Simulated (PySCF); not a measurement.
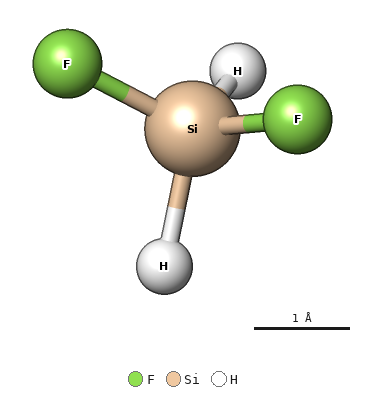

Figure 1. The structure as given in the input (ball-and-stick view, seen at a tilt).

## Geometry relaxation, with input and output: SiH₂F₂ (charge +1) (part 1 of 2)

The run: geometry relaxation of SiH₂F₂, charge +1, multiplicity 2. Method and program: HF/3-21G, UHF (PySCF 2.14.0).

The atoms were displaced at random from an optimised geometry. The geometry is that of the parent species in another charge or spin state.

**Input file (calc.py)**
```python
from pyscf import gto, symm
from pyscf.hessian import thermo
from pyscf.geomopt.geometric_solver import kernel as optimise

molecule = gto.M(
    atom=[
    ('F', (-1.085635, 0.563077, 0.988728)),
    ('Si', (-0.017019, 0.055014, -0.038843)),
    ('F', (1.235752, -0.515368, 0.753217)),
    ('H', (-0.618921, -1.089728, -0.781922)),
    ('H', (0.401602, 1.079882, -0.887701)),
],
    charge=1,
    max_memory=1860,
    verbose=3,
    basis='3-21g',
    spin=1,
)

hf = molecule.UHF()
hf.conv_tol = 1e-10
hf = hf.newton()
converged, mol_eq = optimise(hf, maxsteps=80)
print('converged:', converged)
print(mol_eq.tostring())

hf.reset(mol_eq)
molecule = mol_eq
hf.kernel()
e_final = hf.e_tot
print('E = %.10f Eh' % e_final)
hess = hf.Hessian().kernel()
modes = thermo.harmonic_analysis(molecule, hess)
thermo.dump_normal_mode(molecule, modes)
symm.geom.TOLERANCE = 1e-3  # for the symmetry number
th = thermo.thermo(hf, modes['freq_au'], 298.15, 101325)
thermo.dump_thermo(molecule, th)
```

Machine: 1 thread of Arm Neoverse V2, 24 GiB of memory available, shared host.

Run as:
```bash
OMP_NUM_THREADS=1 python calc.py
```

**Output**
```
#|     Arguments passed to driver run_optimizer():      |#
customengine              <pyscf.geomopt.geometric_solver.PySCFEngine object>
maxiter                   80
----------------------------------------------------------
Custom engine selected.
Bonds will be generated from interatomic distances less than 1.20 times sum of covalent radii
15 internal coordinates being used (instead of 15 Cartesians)
Internal coordinate system (atoms numbered from 1):
Distance 1-2
Distance 2-3
Distance 2-4
Distance 2-5
Angle 1-2-3
Angle 1-2-4
Angle 1-2-5
Angle 3-2-4
Angle 3-2-5
Angle 4-2-5
Translation-X 1-5
Translation-Y 1-5
Translation-Z 1-5
Rotation-A 1-5
Rotation-B 1-5
Rotation-C 1-5
<class 'geometric.internal.Distance'> : 4
<class 'geometric.internal.Angle'> : 6
<class 'geometric.internal.TranslationX'> : 1
<class 'geometric.internal.TranslationY'> : 1
<class 'geometric.internal.TranslationZ'> : 1
<class 'geometric.internal.RotationA'> : 1
<class 'geometric.internal.RotationB'> : 1
<class 'geometric.internal.RotationC'> : 1
> ===== Optimization Info: ====
> Job type: Energy minimization
> Maximum number of optimization cycles: 80
> Initial / maximum trust radius (Angstrom): 0.100 / 0.300
> Convergence Criteria:
> Will converge when all 5 criteria are reached:
>  |Delta-E| < 1.00e-06
>  RMS-Grad  < 3.00e-04
>  Max-Grad  < 4.50e-04
>  RMS-Disp  < 1.20e-03
>  Max-Disp  < 1.80e-03
> === End Optimization Info ===

Geometry optimization cycle 1
Cartesian coordinates (Angstrom)
 Atom        New coordinates             dX        dY        dZ
   F  -1.085635   0.563077   0.988728    0.000000  0.000000  0.000000
  Si  -0.017019   0.055014  -0.038843    0.000000 -0.000000  0.000000
   F   1.235752  -0.515368   0.753217    0.000000  0.000000  0.000000
   H  -0.618921  -1.089728  -0.781922    0.000000  0.000000  0.000000
   H   0.401602   1.079882  -0.887701   -0.000000  0.000000  0.000000

WARN: Mole.unit (angstrom) is changed to Bohr

WARN: HOMO -0.384660224346368 >= LUMO -0.384660224346368

converged SCF energy = -485.993631867331  <S^2> = 0.78172534  2S+1 = 2.0314776
--------------- SecondOrderUHF_Scanner gradients ---------------
         x                y                z
0 F     0.0182749418     0.0008737618    -0.0088834015
1 Si    -0.0355634320    -0.0191788725    -0.0796899310
2 F     0.0040306815     0.0082434520     0.0035246388
3 H     0.0206191636     0.0370081739     0.0358769474
4 H    -0.0073613550    -0.0269465152     0.0491717463
----------------------------------------------
cycle 1: E = -485.993631867  dE = -485.994  norm(grad) = 0.121546
Step    0 : Gradient = 5.436e-02/8.935e-02 (rms/max) Energy = -485.9936318673
Hessian Eigenvalues: 5.00000e-02 5.00000e-02 5.00000e-02 ... 2.36117e-01 5.35850e-01 5.81329e-01

Geometry optimization cycle 2
Cartesian coordinates (Angstrom)
 Atom        New coordinates             dX        dY        dZ
   F  -1.129408   0.539208   1.044936   -0.043773 -0.023869  0.056208
  Si   0.029447   0.117691   0.052725    0.046466  0.062677  0.091568
   F   1.246461  -0.570536   0.802042    0.010709 -0.055168  0.048825
   H  -0.621404  -1.089789  -0.836616   -0.002483 -0.000061 -0.054694
   H   0.390683   1.096303  -1.029608   -0.010919  0.016421 -0.141907
converged SCF energy = -486.021179375418  <S^2> = 0.77254253  2S+1 = 2.0224169
--------------- SecondOrderUHF_Scanner gradients ---------------
         x                y                z
0 F     0.0017286861     0.0050992182     0.0007810690
1 Si    -0.0252676552    -0.0401476708    -0.0256546664
2 F     0.0056223716     0.0033644114     0.0016377202
3 H     0.0107492083     0.0185131267     0.0206212789
4 H     0.0071673892     0.0131709145     0.0026145983
----------------------------------------------
cycle 2: E = -486.021179375  dE = -0.0275475  norm(grad) = 0.0640224
Step    1 : Displace = 9.918e-02/1.433e-01 (rms/max) Trust = 1.000e-01 (=) Grad = 2.863e-02/5.393e-02 (rms/max) E (change) = -486.0211793754 (-2.755e-02) Quality = 1.199
Hessian Eigenvalues: 5.00000e-02 5.00000e-02 5.00000e-02 ... 3.11419e-01 5.35976e-01 5.89125e-01

Geometry optimization cycle 3
Cartesian coordinates (Angstrom)
 Atom        New coordinates             dX        dY        dZ
   F  -1.154988   0.490120   1.080356   -0.025580 -0.049088  0.035419
  Si   0.114962   0.262439   0.157426    0.085515  0.144748  0.104702
   F   1.228871  -0.626265   0.840602   -0.017589 -0.055729  0.038560
   H  -0.588475  -1.007744  -0.898886    0.032929  0.082045 -0.062271
   H   0.315408   0.974326  -1.146019   -0.075275 -0.121976 -0.116410
converged SCF energy = -486.032893483572  <S^2> = 0.75656891  2S+1 = 2.0065582
--------------- SecondOrderUHF_Scanner gradients ---------------
         x                y                z
0 F    -0.0070430394    -0.0026188346     0.0012281304
1 Si    -0.0002902016    -0.0137925278     0.0071354468
2 F    -0.0014449914    -0.0040033637    -0.0020848402
3 H     0.0087190276     0.0158320853     0.0128711495
4 H     0.0000592047     0.0045826408    -0.0191498865
----------------------------------------------
cycle 3: E = -486.032893484  dE = -0.0117141  norm(grad) = 0.034666
Step    2 : Displace = 1.372e-01/1.981e-01 (rms/max) Trust = 1.414e-01 (+) Grad = 1.550e-02/2.219e-02 (rms/max) E (change) = -486.0328934836 (-1.171e-02) Quality = 0.965
Hessian Eigenvalues: 5.00000e-02 5.00000e-02 5.00000e-02 ... 3.21586e-01 5.35821e-01 5.90522e-01

Geometry optimization cycle 4
Cartesian coordinates (Angstrom)
 Atom        New coordinates             dX        dY        dZ
   F  -1.121801   0.538390   1.104677    0.033187  0.048270  0.024322
  Si   0.103570   0.238928   0.148207   -0.011392 -0.023511 -0.009219
   F   1.249767  -0.573819   0.867760    0.020896  0.052446  0.027158
   H  -0.635586  -1.087701  -0.988607   -0.047111 -0.079958 -0.089721
   H   0.319829   0.977079  -1.098558    0.004421  0.002753  0.047461
converged SCF energy = -486.038171309909  <S^2> = 0.75557452  2S+1 = 2.0055668
--------------- SecondOrderUHF_Scanner gradients ---------------
         x                y                z
0 F    -0.0024390149     0.0014505314     0.0021323421
1 Si    -0.0036773156    -0.0163599210    -0.0033057383
2 F    -0.0001687351     0.0009995573    -0.0000583018
3 H     0.0057130441     0.0105989662     0.0075870014
4 H     0.0005720214     0.0033108662    -0.0063553035
----------------------------------------------
cycle 4: E = -486.03817131  dE = -0.00527783  norm(grad) = 0.0236632
Step    3 : Displace = 7.411e-02/1.303e-01 (rms/max) Trust = 2.000e-01 (+) Grad = 1.058e-02/1.709e-02 (rms/max) E (change) = -486.0381713099 (-5.278e-03) Quality = 1.344
Hessian Eigenvalues: 3.56740e-02 5.00000e-02 5.00000e-02 ... 3.68019e-01 5.36199e-01 5.86166e-01

Geometry optimization cycle 5
Cartesian coordinates (Angstrom)
 Atom        New coordinates             dX        dY        dZ
   F  -1.094274   0.566251   1.128756    0.027527  0.027862  0.024079
  Si   0.130735   0.291668   0.173710    0.027165  0.052740  0.025503
   F   1.260410  -0.537378   0.896458    0.010643  0.036441  0.028698
   H  -0.688061  -1.173850  -1.095582   -0.052475 -0.086148 -0.106975
   H   0.306968   0.946185  -1.069863   -0.012860 -0.030894  0.028694
converged SCF energy = -486.042076266191  <S^2> = 0.75206752  2S+1 = 2.0020665
--------------- SecondOrderUHF_Scanner gradients ---------------
         x                y                z
0 F     0.0013377873     0.0000536659     0.0006190240
1 Si    -0.0007216689    -0.0009883948    -0.0146495129
2 F    -0.0013204747     0.0012790462     0.0008829754
3 H     0.0035127580     0.0068768003     0.0032151415
4 H    -0.0028084017    -0.0072211176     0.0099323721
----------------------------------------------
cycle 5: E = -486.042076266  dE = -0.00390496  norm(grad) = 0.0212389
Step    4 : Displace = 7.974e-02/1.491e-01 (rms/max) Trust = 2.828e-01 (+) Grad = 9.498e-03/1.470e-02 (rms/max) E (change) = -486.0420762662 (-3.905e-03) Quality = 1.257
Hessian Eigenvalues: 2.15858e-02 5.00000e-02 5.00000e-02 ... 3.88707e-01 5.36232e-01 5.91909e-01

Geometry optimization cycle 6
Cartesian coordinates (Angstrom)
 Atom        New coordinates             dX        dY        dZ
   F  -1.085502   0.578800   1.138627    0.008772  0.012549  0.009871
  Si   0.146635   0.325648   0.191894    0.015900  0.033980  0.018184
   F   1.267501  -0.521887   0.906255    0.007091  0.015492  0.009797
   H  -0.734574  -1.260804  -1.145349   -0.046514 -0.086954 -0.049767
   H   0.321718   0.971120  -1.057948    0.014750  0.024935  0.011915
converged SCF energy = -486.043972740966  <S^2> = 0.75104359  2S+1 = 2.0010433
--------------- SecondOrderUHF_Scanner gradients ---------------
         x                y                z
0 F     0.0030181604    -0.0004822348    -0.0004881189
1 Si    -0.0019026940     0.0017346723    -0.0111643855
2 F    -0.0009569752     0.0009205898     0.0011147395
3 H     0.0020033597     0.0040179026     0.0014193322
4 H    -0.0021618509    -0.0061909299     0.0091184327
----------------------------------------------
cycle 6: E = -486.043972741  dE = -0.00189647  norm(grad) = 0.0170932
Step    5 : Displace = 5.571e-02/1.092e-01 (rms/max) Trust = 3.000e-01 (+) Grad = 7.644e-03/1.146e-02 (rms/max) E (change) = -486.0439727410 (-1.896e-03) Quality = 1.548
Hessian Eigenvalues: 1.27855e-02 5.00000e-02 5.00000e-02 ... 3.66836e-01 5.35703e-01 5.92659e-01

Geometry optimization cycle 7
Cartesian coordinates (Angstrom)
 Atom        New coordinates             dX        dY        dZ
   F  -1.085394   0.590989   1.143511    0.000107  0.012189  0.004884
  Si   0.167645   0.368232   0.216428    0.021010  0.042584  0.024533
   F   1.276976  -0.512266   0.907823    0.009475  0.009621  0.001569
   H  -0.794626  -1.379870  -1.187935   -0.060051 -0.119066 -0.042586
   H   0.351178   1.025792  -1.046348    0.029459  0.054672  0.011600
converged SCF energy = -486.045371397386  <S^2> = 0.75041624  2S+1 = 2.0004162
--------------- SecondOrderUHF_Scanner gradients ---------------
         x                y                z
0 F     0.0014733162    -0.0002682553    -0.0002873339
1 Si    -0.0014194570     0.0005720090    -0.0017935969
2 F    -0.0000978780     0.0002103671     0.0005208359
3 H     0.0005736613     0.0012322163     0.0000547376
4 H    -0.0005296424    -0.0017463371     0.0015053573
----------------------------------------------
cycle 7: E = -486.045371397  dE = -0.00139866  norm(grad) = 0.00395678
Step    6 : Displace = 7.298e-02/1.372e-01 (rms/max) Trust = 3.000e-01 (=) Grad = 1.770e-03/2.366e-03 (rms/max) E (change) = -486.0453713974 (-1.399e-03) Quality = 1.234
Hessian Eigenvalues: 1.02218e-02 5.00000e-02 5.00000e-02 ... 3.67317e-01 5.35870e-01 5.89510e-01

Geometry optimization cycle 8
Cartesian coordinates (Angstrom)
 Atom        New coordinates             dX        dY        dZ
   F  -1.087302   0.595427   1.140232   -0.001908  0.004438 -0.003279
  Si   0.176123   0.384110   0.223027    0.008478  0.015878  0.006600
   F   1.280046  -0.511052   0.903369    0.003070  0.001214 -0.004454
   H  -0.818882  -1.431078  -1.195468   -0.024256 -0.051208 -0.007533
   H   0.365794   1.055470  -1.037681    0.014616  0.029678  0.008667
converged SCF energy = -486.045545324294  <S^2> = 0.75028256  2S+1 = 2.0002825
--------------- SecondOrderUHF_Scanner gradients ---------------
         x                y                z
0 F     0.0001726900     0.0000949108     0.0001126682
1 Si    -0.0003900609    -0.0002605800     0.0004584138
2 F     0.0001631483     0.0001139266     0.0001437308
3 H     0.0001544178     0.0003990775    -0.0002497385
4 H    -0.0001001952    -0.0003473349    -0.0004650743
----------------------------------------------
cycle 8: E = -486.045545324  dE = -0.000173927  norm(grad) = 0.00106509
Step    7 : Displace = 3.107e-02/5.514e-02 (rms/max) Trust = 3.000e-01 (=) Grad = 4.763e-04/6.559e-04 (rms/max) E (change) = -486.0455453243 (-1.739e-04) Quality = 1.280
Hessian Eigenvalues: 8.24744e-03 5.00000e-02 5.00000e-02 ... 3.69564e-01 5.35872e-01 5.92992e-01

Geometry optimization cycle 9
Cartesian coordinates (Angstrom)
 Atom        New coordinates             dX        dY        dZ
   F  -1.088431   0.595896   1.135348   -0.001129  0.000469 -0.004883
  Si   0.180102   0.391762   0.223405    0.003980  0.007652  0.000378
   F   1.279785  -0.512177   0.898457   -0.000261 -0.001126 -0.004912
   H  -0.830169  -1.456800  -1.192170   -0.011288 -0.025722  0.003298
   H   0.374492   1.074196  -1.031562    0.008698  0.018726  0.006118
converged SCF energy = -486.045580534478  <S^2> = 0.75023483  2S+1 = 2.0002348
--------------- SecondOrderUHF_Scanner gradients ---------------
         x                y                z
0 F    -0.0000981144     0.0001815023     0.0001330493
1 Si    -0.0000145730    -0.0003741973     0.0007842748
2 F     0.0001509309     0.0001202658     0.0000328681
3 H    -0.0000119628     0.0000567569    -0.0003151639
4 H    -0.0000262808     0.0000156723    -0.0006350284
----------------------------------------------
cycle 9: E = -486.045580534  dE = -3.52102e-05  norm(grad) = 0.00116654
Step    8 : Displace = 1.657e-02/2.644e-02 (rms/max) Trust = 3.000e-01 (=) Grad = 5.217e-04/8.691e-04 (rms/max) E (change) = -486.0455805345 (-3.521e-05) Quality = 1.336
Hessian Eigenvalues: 8.32200e-03 5.00000e-02 5.00000e-02 ... 3.68809e-01 5.35702e-01 5.94926e-01

Geometry optimization cycle 10
Cartesian coordinates (Angstrom)
 Atom        New coordinates             dX        dY        dZ
   F  -1.089885   0.594032   1.129711   -0.001454 -0.001864 -0.005637
  Si   0.181890   0.395781   0.221129    0.001788  0.004019 -0.002277
   F   1.277970  -0.514821   0.892882   -0.001815 -0.002643 -0.005576
   H  -0.835125  -1.470205  -1.182961   -0.004955 -0.013406  0.009209
   H   0.380929   1.088090  -1.027282    0.006437  0.013894  0.004280
converged SCF energy = -486.045595962515  <S^2> = 0.75021628  2S+1 = 2.0002163
--------------- SecondOrderUHF_Scanner gradients ---------------
         x                y                z
0 F    -0.0000835574     0.0001557485     0.0000859382
1 Si     0.0000915975    -0.0002340841     0.0005497743
2 F     0.0000955736     0.0001031590     0.0000256903
3 H    -0.0000772884    -0.0000923838    -0.0002816130
4 H    -0.0000263254     0.0000675604    -0.0003797899
----------------------------------------------
cycle 10: E = -486.045595963  dE = -1.5428e-05  norm(grad) = 0.000817196
Step    9 : Displace = 1.128e-02/1.726e-02 (rms/max) Trust = 3.000e-01 (=) Grad = 3.655e-04/6.045e-04 (rms/max) E (change) = -486.0455959625 (-1.543e-05) Quality = 1.451
Hessian Eigenvalues: 1.10071e-02 2.84582e-02 5.00000e-02 ... 3.72730e-01 5.35709e-01 5.92555e-01

Geometry optimization cycle 11
Cartesian coordinates (Angstrom)
 Atom        New coordinates             dX        dY        dZ
   F  -1.092315   0.590074   1.122442   -0.002430 -0.003957 -0.007269
  Si   0.182404   0.397912   0.216831    0.000513  0.002131 -0.004298
   F   1.274860  -0.519286   0.885501   -0.003110 -0.004465 -0.007380
   H  -0.836282  -1.476999  -1.167476   -0.001158 -0.006794  0.015485
   H   0.387113   1.101176  -1.023820    0.006184  0.013086  0.003462
converged SCF energy = -486.045607558609  <S^2> = 0.75021225  2S+1 = 2.0002122
--------------- SecondOrderUHF_Scanner gradients ---------------
         x                y                z
0 F    -0.0000054848     0.0000757094     0.0000310717
1 Si     0.0000928018    -0.0000242110     0.0001397456
2 F     0.0000276596     0.0000571931     0.0000390861
3 H    -0.0000854117    -0.0001383094    -0.0001702777
4 H    -0.0000295648     0.0000296179    -0.0000396256
```

Time and hardware: the PySCF run behind this (5 atoms in its input) took 5.4 s on one thread of Arm Neoverse V2. The machine was shared with other jobs, which can slow a run.
